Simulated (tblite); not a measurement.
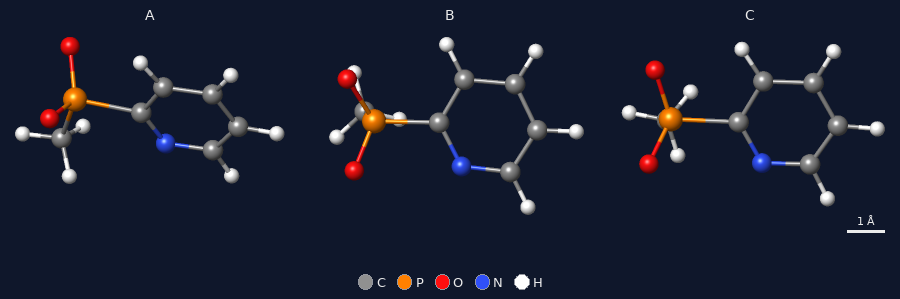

3 geometries from one relaxation of C6H7NO2P (charge −1), in shuffled order. A ball-and-stick model, seen at a tilt.

Level of theory: GFN2-xTB geometry optimisation, gas phase in tblite 0.8.0. 

> Put them in the order of the run, from the start to the converged end.

B, C, A. They are steps 0, 83, 148, at +1.307 eV, +0.113 eV relative to the last. The energy falls by 1.307 eV in 148 geometry steps. An H atom moves most after the best rigid fit: 1.96 Å. By element the largest moves are H 1.96 Å, O 1.83 Å, N 1.11 Å, C 1.00 Å, P 0.62 Å. Among the contacts that change: O–P 1.671 → 1.492 Å, C–P 1.791 → 1.853 Å, C–N 1.350 → 1.324 Å, C–H 1.108 → 1.086 Å. Among the angles between lasting bonds that change: O–P–O 108.2° → 118.7°, C–C–N 117.0° → 124.2°, N–C–H 122.3° → 115.4°. Groups turn about C–P by about 90°, C–P by about 40°. The run took 1.2 s on 1 thread of Intel(R) Xeon(R) Platinum 8488C (shared host).
